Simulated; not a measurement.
# Stack of Nb2NOF MXene under TaGe2N4, shifted by two thirds of the diagonal in a perpendicular field

What dipole does a perpendicular field induce in the stack of Nb2NOF MXene under TaGe2N4, shifted by two thirds of the diagonal? A positive field points along +c.

Main program and level: unnamed code; plane-wave DFT, r2SCAN-D4, built-in PAW.

## 1. The starting structure

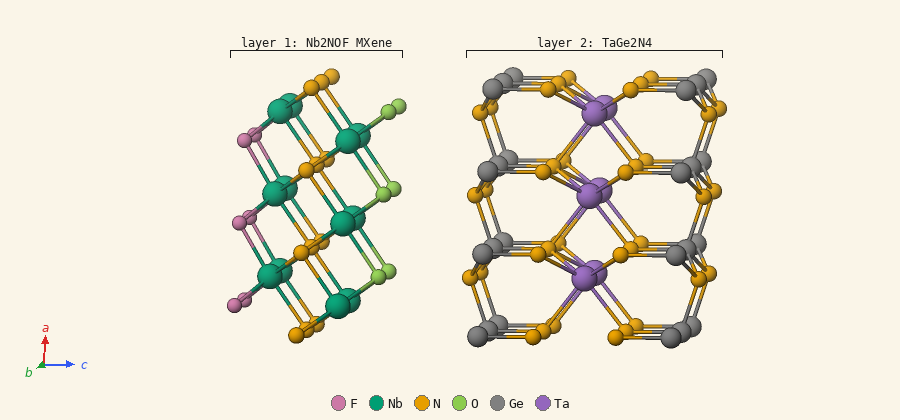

The starting structure, seen from the side, with the c axis across the page (fluorine pink, niobium teal, nitrogen orange, oxygen green, germanium grey, tantalum purple). 3×2×1 cells are drawn. Some periodic images of atoms are drawn too.

The cell holds 12 atoms: 1 F, 2 Nb, 5 N, 1 O, 2 Ge and 1 Ta. Cell: a = 3.050 Å, b = 3.050 Å, c = 61.581 Å, α = 90.0°, β = 90.0°, γ = 120.0°. Regions: layer 1: Nb2NOF MXene, 5 atoms (1 F, 2 Nb, 1 N and 1 O); layer 2: TaGe2N4, 7 atoms (4 N, 2 Ge and 1 Ta). Vacuum lies along c.

As a file:

```xyz
12
Lattice="3.0495 0.0000 0.0000 -1.5248 2.6410 0.0000 0.0000 0.0000 61.5807" Properties=species:S:1:pos:R:3
F     0.0000    1.7607   23.1500
Nb    1.5248    0.8803   24.1629
N     0.0000    0.0000   25.3778
Nb    0.0000    1.7607   26.5927
O     1.5248    0.8803   27.7769
N     1.5248    0.8803   30.8269
Ge    0.0000    0.0000   31.4146
N     0.0000    0.0000   33.2546
Ta    1.5248    0.8803   34.6288
N     0.0000    0.0000   36.0029
Ge    0.0000    0.0000   37.8429
N     1.5248    0.8803   38.4307
```

## 2. Relaxing the slab

The starting cell is a guess, so the in-plane lattice and the atoms are relaxed first, with the slab cut off from its images along the normal.

Input file input.yaml:

```yaml
crystal:
  lattice:
    - [3.049538, 0.0, 0.0]
    - [-1.524769, 2.6409773778, 0.0]
    - [0.0, 0.0, 61.5806829089]
  atoms:
    - { symbol: F, position: [0.3333333333, 0.6666666667, 0.3759295757] }
    - { symbol: Nb, position: [0.6666666667, 0.3333333333, 0.3923772202] }
    - { symbol: "N", position: [0.0, 0.0, 0.4121061563] }
    - { symbol: Nb, position: [0.3333333333, 0.6666666667, 0.4318350924] }
    - { symbol: O, position: [0.6666666667, 0.3333333333, 0.4510646689] }
    - { symbol: "N", position: [0.6666666667, 0.3333333333, 0.5005931875] }
    - { symbol: Ge, position: [0.0, 0.0, 0.510137806] }
    - { symbol: "N", position: [0.0, 0.0, 0.5400173058] }
    - { symbol: Ta, position: [0.6666666667, 0.3333333333, 0.5623318058], spin: 1.0 }
    - { symbol: "N", position: [0.0, 0.0, 0.584646306] }
    - { symbol: Ge, position: [0.0, 0.0, 0.6145258057] }
    - { symbol: "N", position: [0.6666666667, 0.3333333333, 0.6240704243] }
  periodic: [true, true, false]
magnetization:
  spin_polarized: true
kpoints:
  mp_grid: { grid: [12, 12, 1] }
hamiltonian:
  xc: r2scan
  dispersion: d4
scf:
  occupations: { method: fermi_dirac, width: 0.05 }
  convergence: { dr2_threshold: 1.0e-09 }
relax:
  f_tol: 0.004
  max_steps: 90
  cell: {}
output:
  write_potential: true
  write_density: true
  volumetric_format: npy
```

Run with:

```sh
> dft run input.yaml --threads 4 --pin off --max-ram 12288MiB --backend cpu --events-out ev --progress --plain --runs-dir out
```

Numbers of over 12 decimals in the logs are rounded to 6 here.

The program printed:

```text
Warning: relax.cell: scf.convergence.dr2_threshold = 1e-9 eV is looser than the 1.87760244905e-10 eV advised for a relaxation that steers and ends on the stress (1e-10 eV for each atom of the cell: 12, times the square of relax.cell.stress_2d_tol = 0.05 N/m over 25.3 Å (the atoms' height at the walk's start and 5 Å past either face), 1.978e-2 GPa, over a crystal's default 0.05). What an SCF threshold leaves in a stress goes as its square root, and in the free energy as the threshold itself, and one threshold admits the most on a small cell: [figures from the program's tests cut] Set scf.convergence.dr2_threshold to 1.87760244905e-10 eV or tighter. [rest of the remark cut]
Engine: dft, aarch64-unknown-linux-gnu
Pseudopotentials: kind: paw
Pseudopotential: F, paw, valence charge 7, recommended cutoff 500 eV (meta_gga), F.paw
Pseudopotential: Nb, paw, valence charge 13, recommended cutoff 500 eV (meta_gga), Nb.paw
Pseudopotential: N, paw, valence charge 5, recommended cutoff 500 eV (meta_gga), N.paw
Pseudopotential: O, paw, valence charge 6, recommended cutoff 500 eV (meta_gga), O.paw
Pseudopotential: Ge, paw, valence charge 14, recommended cutoff 500 eV (meta_gga), Ge.paw
Pseudopotential: Ta, paw, valence charge 13, recommended cutoff 500 eV (meta_gga), Ta.paw
Functional definition: r2SCAN
  parameter k0 = 0.174
  parameter k1 = 0.065
  parameter a1 = 4.9479
  exchange = r2scan_x(k0 = k0, k1 = k1, a1 = a1)
  correlation = r2scan_c
Crystal: 12 atoms, lattice volume = 495.956 Å³
Basis set: ecut = 500 eV, 12753 PW (Γ), exchange–correlation on 96×96×1800 points (64 copies of the dense FFT grid, shifted against one another)
Bands: 65, of which v1, the nominal top of the filled ones, is band 53 counted from 1 (52 counted from 0)
Symmetry: 6 space group operations
Space group: P3m1 (ITA 156), of the structure as read, at distance tolerance 7.9e-5 Å
Magnetic group: BNS 156.49 (UNI 1279), of the structure as read, at distance tolerance 7.9e-5 Å
k-points: 19 of 144 (time reversal used)
Non-local potential: F, projectors of the file, l = 0: 2, l = 1: 2, l = 2: 1
Non-local potential: Nb, projectors of the file, l = 0: 3, l = 1: 2, l = 2: 2, l = 3: 1
Non-local potential: N, projectors of the file, l = 0: 2, l = 1: 2, l = 2: 1
Non-local potential: O, projectors of the file, l = 0: 2, l = 1: 2, l = 2: 1
Non-local potential: Ge, projectors of the file, l = 0: 2, l = 1: 2, l = 2: 3, l = 3: 1
Non-local potential: Ta, projectors of the file, l = 0: 3, l = 1: 2, l = 2: 2, l = 3: 1
PAW form: soft (Blöchl's): semilocal exchange-correlation on the pseudo side does not see the compensation charge
PAW frozen core: F, regenerated for the run's functional (the file was generated under x = pbe(κ = 0.804, μ = 0.219515), c = pbe(β = 0.066725))
PAW frozen core: Nb, regenerated for the run's functional (the file was generated under x = pbe(κ = 0.804, μ = 0.219515), c = pbe(β = 0.066725))
PAW frozen core: N, regenerated for the run's functional (the file was generated under x = pbe(κ = 0.804, μ = 0.219515), c = pbe(β = 0.066725))
PAW frozen core: O, regenerated for the run's functional (the file was generated under x = pbe(κ = 0.804, μ = 0.219515), c = pbe(β = 0.066725))
PAW frozen core: Ge, regenerated for the run's functional (the file was generated under x = pbe(κ = 0.804, μ = 0.219515), c = pbe(β = 0.066725))
PAW frozen core: Ta, regenerated for the run's functional (the file was generated under x = pbe(κ = 0.804, μ = 0.219515), c = pbe(β = 0.066725))
PAW one-centre angular grid: F, 302 points (default); XC on 160 Gauss nodes
PAW one-centre angular grid: Nb, 590 points (default); XC on 160 Gauss nodes
PAW one-centre angular grid: N, 302 points (default); XC on 160 Gauss nodes
PAW one-centre angular grid: O, 302 points (default); XC on 160 Gauss nodes
PAW one-centre angular grid: Ge, 590 points (default); XC on 160 Gauss nodes
PAW one-centre angular grid: Ta, 590 points (default); XC on 160 Gauss nodes
Starting moments: Σ|m| = 1 μB on 1 of 12 sites
Initial wavefunctions: pseudopotential atomic-orbital guess
Functional: x = r2scan, c = r2scan; τ floored in thin density (d = 2e-4 eV/Å³)
SCF iter   1: F=—  HF=-31001.209321 eV  |F-HF|=—  |Δ(HF+E_count)|=         —  Δρ=4.72e-2 (↑4.65e-2 ↓4.72e-2)  dr2=1.73e2  dr2_τ=1.19e0  dr2_m=1.24e-1  M=0.000 μB ∫|m|=0.291 μB  β_m=0.30  ethr=3.10e-3  ⟨swp⟩=11.1  Hψ=15512  notcnv=0  defer=17
Mixer restart at iter 1: flushing history
preconditioner: auto → Resta (q_TF=auto, 2.106 Å⁻¹)  ε∞=1.8  [insulator: Δε(μ)=0.112 eV  Ē_g=16.882 eV  σ=0.050 eV  W_gap=0.50  n_scr=40 (ndim 8)  ℏωp=14.8 eV  f_vac=0.700  D(μ)=1.31/eV (n_scr^D=12)  ε∞_Penn≈1.8  vacuum switching on, ρ_ref=2.1e-2 e/Å³]
spin=Collinear: Resta preconditioning applied to the charge; magnetization (m = ρ↑ − ρ↓) channel mixes plain (no charge-response kernel on spin).
SCF iter   2: F=—  HF=-31700.372727 eV  |F-HF|=—  |Δ(HF+E_count)|=    6.99e2  Δρ=3.38e-1 (↑3.38e-1 ↓3.37e-1)  dr2=2.13e5  dr2_τ=1.44e1  dr2_m=8.78e-2  M=0.040 μB ∫|m|=0.081 μB  β_m=0.30  ethr=3.10e-3  ⟨swp⟩=43.3  Hψ=78956  notcnv=4  defer=245  κ⁻¹=1.0e0(r=1)
preconditioner: auto → LDOS  [metal: Δε(μ)=0.012 eV  Ē_g=14.009 eV  σ=0.050 eV  W_gap=0.06  n_scr=40 (ndim 8)  ℏωp=15.2 eV  f_vac=0.702  D(μ)=6.00/eV (n_scr^D=28)]
spin=Collinear: LDOS preconditioning applied to the charge; magnetization (m = ρ↑ − ρ↓) channel mixes plain (no charge-response kernel on spin).
SCF iter   3: F=—  HF=-30990.972697 eV  |F-HF|=—  |Δ(HF+E_count)|=    7.09e2  Δρ=2.78e-2 (↑2.78e-2 ↓2.77e-2)  dr2=3.04e1  dr2_τ=2.20e-1  dr2_m=1.91e-2  M=0.694 μB ∫|m|=0.749 μB  β_m=1.00  ethr=3.10e-3  ⟨swp⟩=22.2  Hψ=36056  notcnv=0  defer=253  κ⁻¹=7.6e-5(r=2)
SCF iter   4: F=—  HF=-30988.577295 eV  |F-HF|=—  |Δ(HF+E_count)|=    2.40e0  Δρ=1.91e-2 (↑1.89e-2 ↓1.91e-2)  dr2=1.51e1  dr2_τ=4.51e-2  dr2_m=7.31e-3  M=0.727 μB ∫|m|=0.752 μB  β_m=0.30  ethr=3.10e-3  ⟨swp⟩=12.2  Hψ=10068  notcnv=0  defer=176  κ⁻¹=9.6e-6(r=3)
SCF iter   5: F=—  HF=-30986.988787 eV  |F-HF|=—  |Δ(HF+E_count)|=    1.59e0  Δρ=8.90e-3 (↑8.50e-3 ↓8.90e-3)  dr2=2.55e0  dr2_τ=1.93e-2  dr2_m=2.91e-2  M=0.892 μB ∫|m|=0.904 μB  β_m=0.52  ethr=3.10e-3  ⟨swp⟩=9.8  Hψ=8907  notcnv=0  defer=160  κ⁻¹=8.7e-7(r=4)
SCF iter   6: F=—  HF=-30986.846670 eV  |F-HF|=—  |Δ(HF+E_count)|=   1.42e-1  Δρ=5.59e-3 (↑5.59e-3 ↓5.57e-3)  dr2=3.15e0  dr2_τ=4.07e-3  dr2_m=6.22e-3  M=0.853 μB ∫|m|=0.868 μB  β_m=1.00  ethr=2.43e-3  ⟨swp⟩=5.6  Hψ=4726  notcnv=0  defer=181  κ⁻¹=7.4e-7(r=5)
[...]
SCF iter   2: F=—  HF=-30988.445226 eV  |F-HF|=—  |Δ(HF+E_count)|=   1.05e-4  Δρ=2.62e-5 (↑2.62e-5 ↓2.61e-5)  dr2=3.09e-6  dr2_τ=1.20e-5  dr2_m=1.06e-8  M=0.960 μB ∫|m|=0.990 μB  β_m=1.00  ethr=1.56e-8  ⟨swp⟩=4.1  Hψ=6816  notcnv=0  κ⁻¹=1.0e0(r=1)
SCF iter   3: F=—  HF=-30988.445379 eV  |F-HF|=—  |Δ(HF+E_count)|=   1.53e-4  Δρ=2.08e-5 (↑2.08e-5 ↓2.08e-5)  dr2=1.47e-6  dr2_τ=5.59e-6  dr2_m=1.57e-9  M=0.960 μB ∫|m|=0.990 μB  β_m=1.00  ethr=2.94e-9  ⟨swp⟩=3.2  Hψ=4993  notcnv=0  κ⁻¹=7.4e-3(r=2)
SCF iter   4: F=—  HF=-30988.445643 eV  |F-HF|=—  |Δ(HF+E_count)|=   2.64e-4  Δρ=9.92e-6 (↑9.92e-6 ↓9.92e-6)  dr2=2.21e-7  dr2_τ=4.22e-7  dr2_m=1.29e-11  M=0.960 μB ∫|m|=0.990 μB  β_m=1.00  ethr=1.40e-9  ⟨swp⟩=3.8  Hψ=5961  notcnv=0  κ⁻¹=1.7e-3(r=3)
SCF iter   5: F=—  HF=-30988.445734 eV  |F-HF|=—  |Δ(HF+E_count)|=   9.07e-5  Δρ=4.71e-6 (↑4.71e-6 ↓4.70e-6)  dr2=5.42e-8  dr2_τ=4.65e-8  dr2_m=2.44e-11  M=0.960 μB ∫|m|=0.990 μB  β_m=1.00  ethr=2.10e-10  ⟨swp⟩=4.4  Hψ=6835  notcnv=0  κ⁻¹=6.9e-4(r=4)
SCF iter   6: F=—  HF=-30988.445772 eV  |F-HF|=—  |Δ(HF+E_count)|=   3.78e-5  Δρ=1.82e-6 (↑1.81e-6 ↓1.82e-6)  dr2=1.37e-8  dr2_τ=5.76e-9  dr2_m=9.20e-12  M=0.960 μB ∫|m|=0.990 μB  β_m=1.00  ethr=5.16e-11  ⟨swp⟩=4.5  Hψ=7074  notcnv=0  κ⁻¹=1.8e-4(r=5)
SCF iter   7: F=—  HF=-30988.445783 eV  |F-HF|=—  |Δ(HF+E_count)|=   1.13e-5  Δρ=3.94e-7 (↑3.94e-7 ↓3.91e-7)  dr2=2.19e-9  dr2_τ=2.31e-10  dr2_m=1.06e-12  M=0.960 μB ∫|m|=0.990 μB  β_m=1.00  ethr=1.31e-11  ⟨swp⟩=4.6  Hψ=6592  notcnv=0  κ⁻¹=1.7e-5(r=6)
SCF iter   8: F=-30988.445784 eV  HF=-30988.445784 eV  |F-HF|=2.72e-8  |Δ(HF+E_count)|=   7.64e-7  Δρ=1.10e-7 (↑1.10e-7 ↓1.07e-7)  dr2=1.49e-10  dr2_τ=1.08e-11  dr2_m=3.35e-13  M=0.960 μB ∫|m|=0.990 μB  ethr=1.00e-12  ⟨swp⟩=16.7  Hψ=23620  notcnv=0
SCF 9 converged in 8 iterations: F = -30988.445784 eV  dr2 = 1.49e-10
relax step   9: F+E_penalty+E_count = -30988.44578377 eV  Δ(F+E_penalty+E_count) = -1.825e-3 eV  max|allowed force component| = 5.090e-4 eV/Å  Δτ_max = 0.0000 Å  P = -0.006 N/m  Ω = 506.806 Å³  fix = [c, alpha, beta]  reactions: c -0.000 N/m  stress off target by 5.73e-3 N/m on what of the cell is left free  SCF on the basis re-selected at this cell (its energy is not comparable with the rows above)  (8 SCF iters)
basis re-selected at this cell: Δ(F+E_penalty+E_count) = -1.825e-3 eV, ΔP = -0.005 N/m vs the last step (what re-selecting the basis moved, of the pressure what is left beyond the Pulay correction that the steps carried, after the strain that the cell walked since its last selection, with what the two solves' SCF thresholds leave and, on support functions, any second-order correction that the steps lacked; it is no m [...]
WARN: The output density's exchange-correlation potential varies sharply where the density is thin. Do not read a vacuum level from v_tot or v_xc, or from such a field of the output density. On a cell that repeats whose density bears no net charge and no dipole along the vacuum's axis use v_es (v_loc + v_h of the components); under efield.dipole_correction with no amplitude use v_es + v_field, which holds any externa [...]
SCF converged after 8 iterations
Stability not checked: this state was not tested for a lower state beside it, because the mixer in use, unlike msr1, does not test its closes by its own steps (another_mixer; see scf.mixing.algorithm and scf.lower_state_search)
Magnetization: 0.9595 μB (52.9798 up, 52.0202 down)
Absolute magnetization: 0.9897 μB (∫|ρ↑−ρ↓|, with the PAW one-centre terms)
Spin contamination: 0.0360 ħ² per cell (⟨S²⟩ above its minimum at these occupations)
Per-site moments (μB) at R_I (Å): [(4.347088476270472e-6, 0.936442), (4.28189779745438e-5, 0.858661), (1.400801466964323e-5, 0.858661), (-5.150469264598987e-6, 0.855099), (6.870291836103362e-5, 0.855099), (0.013761, 0.769309), (0.00506978, 0.769082), (0.00807, 0.769082), (0.345942, 0.888483), (0.00722833, 0.768146), (0.00498763, 0.768146), (0.013449, 0.770289)]
Free energy (F): -30988.445784 eV
Harris-Foulkes:  -30988.445784 eV  (|F-HF|=2.72e-8)
Internal energy: -30988.430505 eV  (E = F + TS)
E sigma→0 (E₀):  -30988.438144 eV
Entropy (-TS):   -0.015279 eV (-1.273 meV/atom)
Fermi energy:    -4.801078 eV
--- Per-component energies (eV) ---
  E_band       = -2564.857124
  E_kinetic    = 2427.414285
  E_local      = -1165529.289908  (includes V_loc(G=0)·N_el)
  E_nonlocal   = 1447.083067
  E_hartree    = 580843.583697
  E_xc         = -1135.762202
  E_vxc        = -1479.618903  (∫ρ·V_xc dr)
  E_paw        = -19687.012597  (= ΣΔE_a)
  E_vpaw       = -1205.730483  (= ΣTr[D̂ρ^β])
  E_aug_tail   = 0.002246  (compensation charges beyond the density's cutoff)
  E_vtau       = 88.114544  (kinetic-family band-sum trace: ∫τ·v_τ [+ j·A + Jᵃ·Aᵃ] dr)
  E_ewald      = 570650.123801
  E_disp       = -1.049064  (pairwise vdW)
  E_core_change = -3.523829  (= ΣΔE_core)
  E_smearing   = -0.015279  (= −TS)
  E_closure    = -0.000000  (closes the sum)
  Σ components = -30988.445784   (vs F -30988.445784, Δ=0.00e0)
--- Forces (eV/Å), atoms counted from 1 ---
  atom   1  F      0.00000000    -0.00000000     0.00034033
  atom   2  Nb    -0.00000000     0.00000000    -0.00027775
  atom   3  N     -0.00000000    -0.00000000    -0.00004366
  atom   4  Nb     0.00000000     0.00000000     0.00009559
  atom   5  O      0.00000000     0.00000000    -0.00004718
  atom   6  N      0.00000000     0.00000000     0.00030365
  atom   7  Ge    -0.00000000    -0.00000000    -0.00050489
  atom   8  N      0.00000000     0.00000000     0.00045280
  atom   9  Ta     0.00000000     0.00000000    -0.00020201
  atom  10  N      0.00000000     0.00000000     0.00023874
  atom  11  Ge    -0.00000000    -0.00000000    -0.00045943
  atom  12  N      0.00000000     0.00000000     0.00015345
  max |Σ_I F_I| component: 4.96e-5 eV/Å
--- 2D stress c σ (N/m, compression-positive) ---
       -0.005732       0.000000       0.000000
        0.000000      -0.005732      -0.000000
        0.000000      -0.000000      -0.000000
  P = ½ c Tr σ = -0.0057 N/m
--- Band table (eV; the first three rows and the last of 38) ---
  k-point 0 ↑: bands = [... 49 lower, -7.0817, -6.3981, -6.3981, -5.4254, -5.0080, -3.6967, -3.6967, -3.4825, ... 8 higher]
  k-point 1 ↑: bands = [... 49 lower, -6.9345, -6.5565, -6.2478, -5.4326, -4.8083, -3.8405, -3.5553, -3.1587, ... 8 higher]
  k-point 2 ↑: bands = [... 49 lower, -6.9905, -6.8917, -5.8177, -5.4320, -5.0431, -3.7839, -3.2532, -2.9674, ... 8 higher]
  k-point 18 ↓: bands = [... 49 lower, -6.8832, -5.7155, -5.5724, -5.0094, -4.1038, -3.2211, -2.9455, -2.3382, ... 8 higher]
  the weakly bound empty levels are not read free of the cell's end (no_gap_told)
--- Relaxed structure (8 steps of the walk, 8 accepted, 1 SCFs on fresh bases) ---
  F+E_penalty+E_count = -30988.44578377 eV   max|allowed force component| = 5.090e-4 eV/Å   (the final SCF, on the basis selected at the relaxed cell)
  cell:  # Å, volume = 506.8059 Å³
    - [3.082714, 0, 0]
    - [-1.541357, 2.669709, 0]
    - [0, 0, 61.5806829089]
  atoms:
    - { symbol: F, position: [0.333333, 0.666667, 0.372714] }
    - { symbol: Nb, position: [0.666667, 0.333333, 0.395598] }
    - { symbol: N, position: [-3.1632028485603426e-17, -1.2335811384544429e-17, 0.413128] }
    - { symbol: Nb, position: [0.333333, 0.666667, 0.432830] }
    - { symbol: O, position: [0.666667, 0.333333, 0.450088] }
    - { symbol: N, position: [0.666667, 0.333333, 0.503137] }
    - { symbol: Ge, position: [-2.933338585328795e-17, -1.2335811384544473e-17, 0.512185] }
    - { symbol: N, position: [-2.8443553596431086e-17, -1.2335811384544469e-17, 0.542462] }
    - { symbol: Ta, position: [0.666667, 0.333333, 0.562161] }
    - { symbol: N, position: [-4.009807150631296e-17, -1.2335811384544464e-17, 0.581892] }
    - { symbol: Ge, position: [-3.929087893051923e-17, -1.2335811384544466e-17, 0.612132] }
    - { symbol: N, position: [0.666667, 0.333333, 0.621308] }
```

Run time: 17 min. Hardware: 4 threads of Arm Neoverse V1, shared host; peak memory 2.8 GiB; 68 min of CPU time.

Step by step:

| step | energy less that of the first step (eV) | largest force component (eV/Å) | volume (Å³) |
| --- | --- | --- | --- |
| 1 | 0.0000 | 7.2258 | 495.96 |
| 2 | -1.8718 | 1.3217 | 507.22 |
| 3 | -1.9876 | 0.6488 | 505.07 |
| 4 | -1.9999 | 0.2640 | 506.68 |
| 5 | -2.0024 | 0.0886 | 507.14 |
| 6 | -2.0029 | 0.0529 | 506.73 |
| 7 | -2.0029 | 0.0047 | 506.82 |
| 8 | -2.0029 | 0.0005 | 506.81 |
| 9* | -2.0047 | 0.0005 | 506.81 |

Relaxation steps marked * repeat the geometry before them on a plane-wave basis chosen anew for their cell, so energy and pressure can jump there.

The run keeps the 6 symmetry operations that it works with, so distortions that break them were not tested.

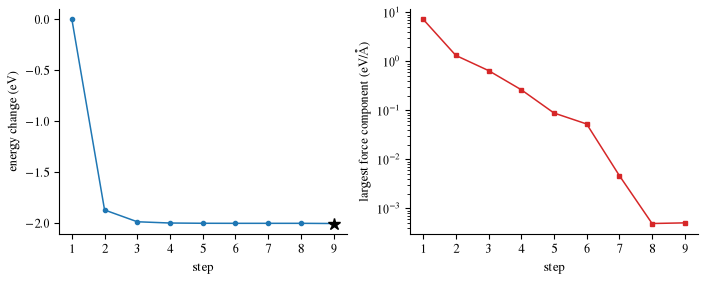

Energy and largest force along the relaxation. Stars mark steps on a basis chosen anew.

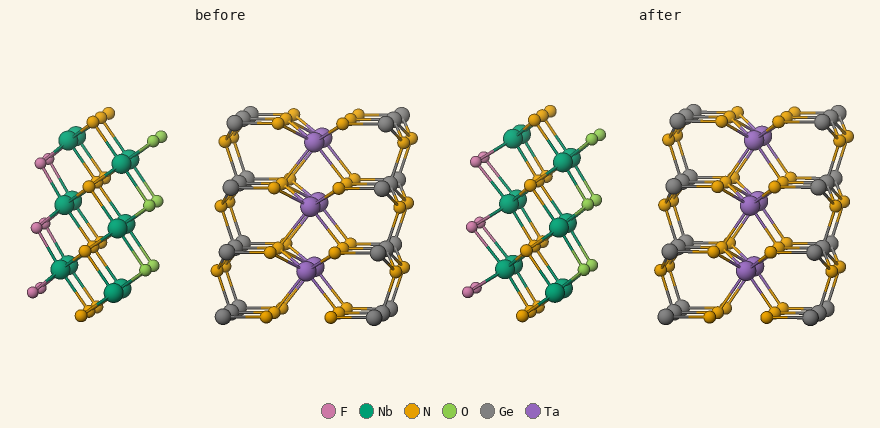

Before and after, at one scale.

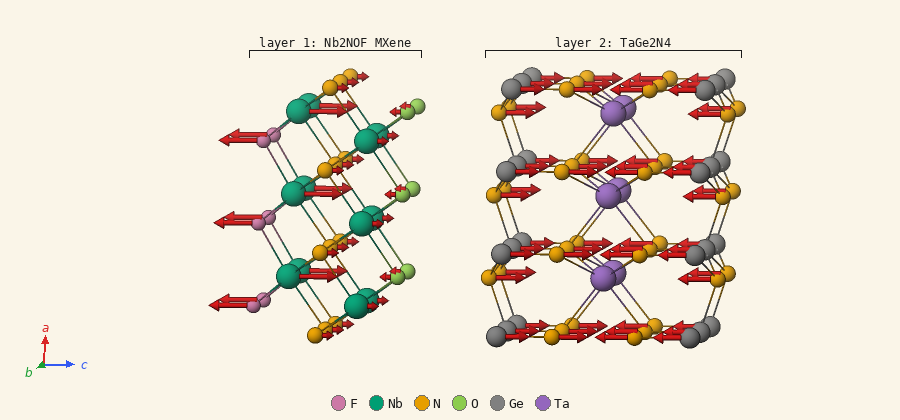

Displacements in the relaxation, exaggerated, measured against the changing cell; the longest in the cell stands for 0.20 Å. 3×2×1 cells are drawn. Some periodic images of atoms are drawn too.

| cell as run | before | after | change |
| --- | --- | --- | --- |
| a (Å) | 3.050 | 3.083 | +1.1 % |
| b (Å) | 3.050 | 3.083 | +1.1 % |

The atoms that moved most (Å, along periodic axes as changes of fractional coordinates times the final cell, across vacuum about the mean position):

| atom | dx | dy | dz | length |
| --- | --- | --- | --- | --- |
| Nb2 | 0.000 | 0.000 | 0.198 | 0.198 |
| F1 | 0.000 | 0.000 | -0.198 | 0.198 |
| N12 | 0.000 | 0.000 | -0.170 | 0.170 |
| N10 | 0.000 | 0.000 | -0.170 | 0.170 |
| N6 | 0.000 | 0.000 | 0.157 | 0.157 |
| N8 | 0.000 | 0.000 | 0.151 | 0.151 |
| Ge11 | 0.000 | 0.000 | -0.147 | 0.147 |
| Ge7 | 0.000 | 0.000 | 0.126 | 0.126 |

The relaxed structure:

```xyz
12
Lattice="3.0827 0.0000 0.0000 -1.5414 2.6697 0.0000 0.0000 0.0000 61.5807" Properties=species:S:1:pos:R:3
F     0.0000    1.7798   22.9520
Nb    1.5414    0.8899   24.3612
N     0.0000    0.0000   25.4407
Nb    0.0000    1.7798   26.6540
O     1.5414    0.8899   27.7168
N     1.5414    0.8899   30.9835
Ge    0.0000    0.0000   31.5407
N     0.0000    0.0000   33.4052
Ta    1.5414    0.8899   34.6182
N     0.0000    0.0000   35.8333
Ge    0.0000    0.0000   37.6955
N     1.5414    0.8899   38.2606
```

Numbers from this step:

```
energy at zero smearing : -30988.4381 eV
total moment            : 0.9595 μB
```

(Part 1 of 3 ends here.)

[Logs are printed without paths, hosts, clocks, repeated set-up lines and the standing remarks that a program may print on its own settings, such as how far it seeks lower states.]

[Hosts, paths, dates, database ids (printed as entryN), source tags and the programs' standing remarks are cut or masked in the printed files.]

[Maps of the electrostatic potential energy from the program leave out the sawtooth potential of an applied field or a dipole correction, so their vacuum need not be flat; planar profiles and work functions include it.]
